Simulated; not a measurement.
# Phonon calculation, with input and output: AlIn2As3

System: AlIn2As3 (I-4m2, 6 atoms in the cell).
Method: DFT PBE, scalar-relativistic, plane waves, PAW.

The structure was made by a generator, so it may or may not be a known phase. The run did not end well. Figures and captions count atoms from 1; the log counts them from 0 in places.

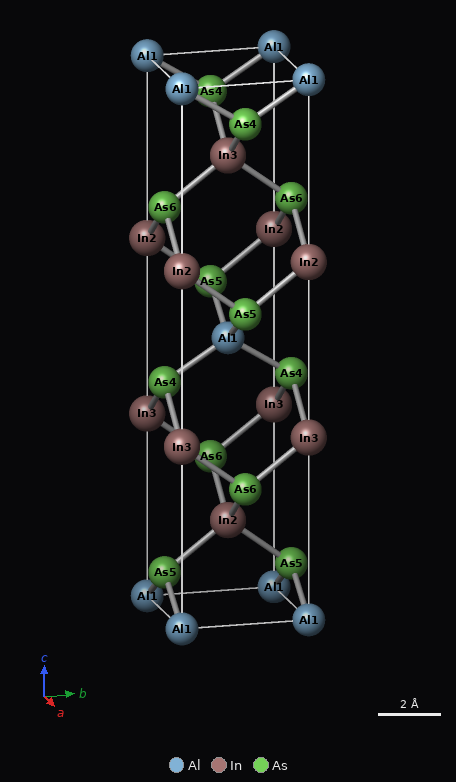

Fig. 1: The structure as given in the input (ball-and-stick view of the cell 2 times as large as that of the calculation, set on its symmetry axes, seen slightly off an axis; atoms are numbered from 1 in the order of the input). An atom can appear more than once, as a periodic image.

The input:
```yaml
crystal:
  lattice:
    - [-2.1285591, 2.1285591, 9.0600623]
    - [2.1285591, -2.1285591, 9.0600623]
    - [2.1285591, 2.1285591, -9.0600623]
  atoms:
    - { symbol: Al, position: [0.0, 0.0, 0.0] }
    - { symbol: In, position: [0.662476, 0.662476, 0.0] }
    - { symbol: In, position: [0.337524, 0.337524, 0.0] }
    - { symbol: As, position: [0.425996, 0.925996, 0.5] }
    - { symbol: As, position: [0.074004, 0.574004, 0.5] }
    - { symbol: As, position: [0.75, 0.25, 0.5] }
basis:
  ecutwfc: 420
kpoints:
  mp_grid: { grid: [12, 12, 12] }
hamiltonian:
  xc: pbe
scf:
  occupations: { method: gaussian, width: 0.01 }
output:
  eigenvalues: true
phonons:
  method: dfpt
  eigenvectors: true
```

Machine: 4 threads of Intel Xeon @ 2.50GHz (Skylake/Cascade Lake), 16 GiB of memory available, shared host.

Run as:
```bash
dft run input.yaml --threads 4 --pin off --max-ram 8192MiB --backend cpu --events-out ev --progress --plain --runs-dir out
```

The program's output:
```
zone centre: on kpoints.mp_grid the ground state, and the responses unless they are solved on pairs of k-points, stand on 280 of the mesh's 1728 k-points, reduced under 4 symmetry operations, with k and −k counted as one. Each operation leaves every solved displacement unchanged or reverses it
Engine: dft, x86_64-unknown-linux-gnu
Pseudopotentials: kind: paw
Pseudopotential: Al, paw, valence charge 3, recommended cutoff 420 eV (normal), Al.paw
Pseudopotential: In, paw, valence charge 13, recommended cutoff 420 eV (normal), In.paw
Pseudopotential: As, paw, valence charge 15, recommended cutoff 420 eV (normal), As.paw
Functional definition: PBE
  parameter kappa = 0.804
  parameter beta = 0.06672455060314922
  exchange = pbe_x(kappa = kappa, mu = beta*pi^2/3)
  correlation = pbe_c(beta = beta)
Crystal: 6 atoms, lattice volume = 164.196 Å³
Basis set: ecut = 420 eV, 3183 PW (Γ), exchange–correlation on 128×128×128 points (8 copies of the dense FFT grid, shifted against one another)
Bands: 45, of which v1, the nominal top of the filled ones, is band 37 counted from 1 (36 counted from 0)
Symmetry: 8 space group operations
k-points: 280 of 1728 (irreducible under 4 space group operations, time reversal used)
Non-local potential: Al, projectors of the file, l = 0: 2, l = 1: 2, l = 2: 1
Non-local potential: In, projectors of the file, l = 0: 2, l = 1: 2, l = 2: 2, l = 3: 2
Non-local potential: As, projectors of the file, l = 0: 2, l = 1: 2, l = 2: 3, l = 3: 1
PAW form: soft (Blöchl's): semilocal exchange-correlation on the pseudo side does not see the compensation charge
PAW one-centre angular grid: Al, 110 points (default); XC on 64 Gauss nodes
PAW one-centre angular grid: In, 590 points (default); XC on 64 Gauss nodes
PAW one-centre angular grid: As, 590 points (default); XC on 64 Gauss nodes
Initial density: superposition of atomic densities (neutral atoms: chi_scale 0, normalization atom), corrected by the library's trained network
Initial wavefunctions: pseudopotential atomic-orbital guess
Functional: x = pbe(κ = 0.804, μ = 0.2195149727645171), c = pbe(β = 0.06672455060314922)
SCF iter   1: F=—  HF=-26303.467100 eV  |F-HF|=—  |Δ(HF+E_count)|=         —  Δρ=2.18e-3  dr2=1.62e-2  ethr=1.77e-3  ⟨swp⟩=7.1  Hψ=50843  notcnv=0
preconditioner: auto → Resta (q_TF=auto, 2.389 Å⁻¹)  ε∞=3.3  [insulator: Δε(μ)=0.091 eV  Ē_g=12.675 eV  σ=0.010 eV  W_gap=1.00  n_scr=42 (ndim 8)  ℏωp=19.2 eV  f_vac=0.078  D(μ)=0.00/eV (n_scr^D=0)  ε∞_Penn≈3.3]
SCF iter   2: F=—  HF=-26303.460393 eV  |F-HF|=—  |Δ(HF+E_count)|=   6.71e-3  Δρ=1.08e-3  dr2=3.45e-3  ethr=2.19e-5  ⟨swp⟩=2.4  Hψ=22659  notcnv=0  defer=720
SCF iter   3: F=—  HF=-26303.459907 eV  |F-HF|=—  |Δ(HF+E_count)|=   4.86e-4  Δρ=3.85e-4  dr2=4.29e-4  ethr=4.66e-6  ⟨swp⟩=2.0  Hψ=19560  notcnv=0  defer=720
SCF iter   4: F=—  HF=-26303.459955 eV  |F-HF|=—  |Δ(HF+E_count)|=   4.77e-5  Δρ=1.68e-4  dr2=7.00e-5  ethr=5.79e-7  ⟨swp⟩=3.0  Hψ=22457  notcnv=0  defer=720
SCF iter   5: F=—  HF=-26303.460015 eV  |F-HF|=—  |Δ(HF+E_count)|=   6.04e-5  Δρ=5.28e-5  dr2=9.69e-6  ethr=9.46e-8  ⟨swp⟩=2.0  Hψ=22240  notcnv=0  defer=720
SCF iter   6: F=—  HF=-26303.460020 eV  |F-HF|=—  |Δ(HF+E_count)|=   4.99e-6  Δρ=2.34e-5  dr2=1.03e-6  ethr=1.31e-8  ⟨swp⟩=2.0  Hψ=22240  notcnv=0  defer=720
SCF iter   7: F=—  HF=-26303.460089 eV  |F-HF|=—  |Δ(HF+E_count)|=   6.95e-5  Δρ=5.57e-6  dr2=6.05e-8  ethr=1.39e-9  ⟨swp⟩=2.0  Hψ=22240  notcnv=0  defer=720
SCF iter   8: F=—  HF=-26303.460089 eV  |F-HF|=—  |Δ(HF+E_count)|=   7.19e-8  Δρ=2.40e-6  dr2=8.97e-9  ethr=8.18e-11  ⟨swp⟩=2.0  Hψ=22240  notcnv=0  defer=720
SCF iter   9: F=—  HF=-26303.460089 eV  |F-HF|=—  |Δ(HF+E_count)|=   1.20e-8  Δρ=6.79e-7  dr2=2.01e-9  ethr=1.21e-11  ⟨swp⟩=2.0  Hψ=22240  notcnv=0  defer=720
SCF iter  10: F=—  HF=-26303.460089 eV  |F-HF|=—  |Δ(HF+E_count)|=   1.66e-9  Δρ=2.80e-7  dr2=1.35e-10  ethr=2.71e-12  ⟨swp⟩=2.0  Hψ=20840  notcnv=0  defer=720
SCF iter  11: F=—  HF=-26303.460089 eV  |F-HF|=—  |Δ(HF+E_count)|=  3.71e-10  Δρ=9.46e-8  dr2=2.34e-11  ethr=1.00e-12  ⟨swp⟩=2.0  Hψ=14274  notcnv=0  defer=720
SCF iter  12: F=-26303.460089 eV  HF=-26303.460089 eV  |F-HF|=0.00e0  |Δ(HF+E_count)|=  2.55e-11  Δρ=2.13e-8  dr2=9.49e-13  ethr=1.00e-12  ⟨swp⟩=10.4  Hψ=60767  notcnv=0
SCF 1 converged in 12 iterations: F = -26303.460089 eV  dr2 = 9.49e-13
  greatest PAW one-centre occupation: 0.999 electrons in one spin orbital (limit 2), on the As atom at site 5 (counted from 0), in its partial waves of l = 2
```

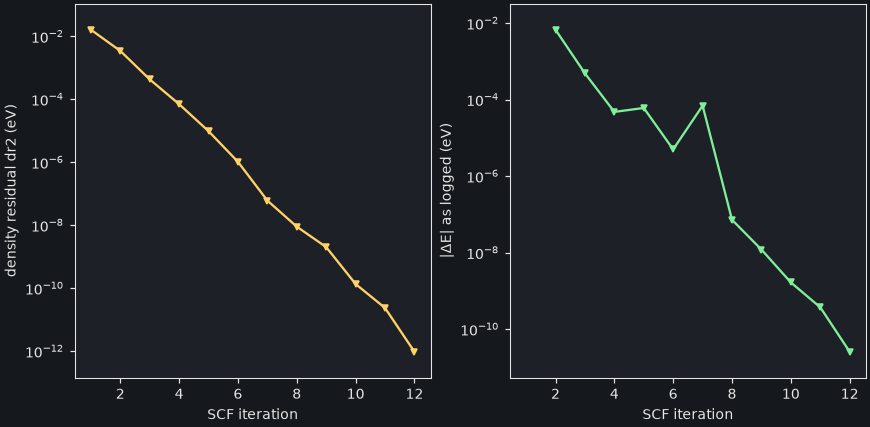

Fig. 2: Convergence of the self-consistent field: density residual dr2 and size of the energy change against the SCF iteration. The run ended after 12 iterations.

```
DFPT response loops at Γ: preconditioner auto → Resta (q_TF=auto, 2.389 Å⁻¹)  ε∞=23.6 (no band partly filled); β = 1.00, the filter's whole step (`scf.mixing.beta` (0.50) is not read by the response loops at its default; to damp them type it under 1.00, their step now; it binds the ground state too); Broyden in place of MSR1
```

What the run reported:

| quantity | value |
| --- | --- |
| outcome | stopped at the time limit |
| space group (tolerance 0.01 Å) | I-4m2 (119) |
| wall time | 13 min (CPU time 49 min) |
| peak memory | 5.8 GiB |

Diagnosis:

The run was cut off by its time limit, so the output is incomplete.
